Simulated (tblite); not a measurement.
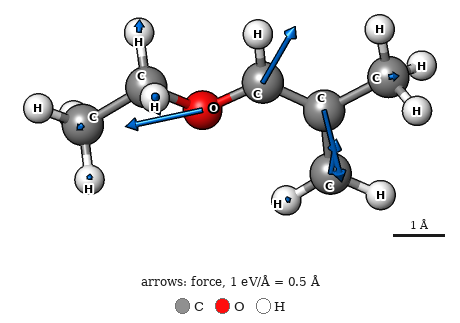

Starting geometry of C6H11O (charge −1) with the computed forces as blue arrows. A ball-and-stick model, seen at a tilt.

The calculation used GFN2-xTB geometry optimisation, gas phase in tblite 0.8.0. 

Is this structure relaxed? If not, where do the atoms go?

It isn't relaxed: the largest force vector, on a C atom, is 3.25 eV/Å. The final displacements have little in common with the starting forces (cosine between the two patterns 0.04). The largest move after the best rigid fit is that of an H atom, 1.18 Å. By element the largest moves are H 1.18 Å, O 0.81 Å, C 0.77 Å. Some distances before and after: C–O 1.361 → 1.430 Å, C–C 1.430 → 1.368 Å, C–C 1.346 → 1.399 Å, C–H 1.088 → 1.112 Å. Bond angles that change, for instance: C–C–C 121.1° → 114.9°, C–C–C 121.7° → 127.5°, C–C–H 121.7° → 117.7°. Among other motions, groups turn about C–C by about 40°. The energy falls by 52.4 kJ/mol in 105 geometry steps.

Cost: the GFN2-xTB geometry optimisation behind this (18 atoms in its input) took 3 s on one thread of Intel Xeon at 2.5 GHz, with a peak memory of 0.18 GiB. The host was shared with other jobs.
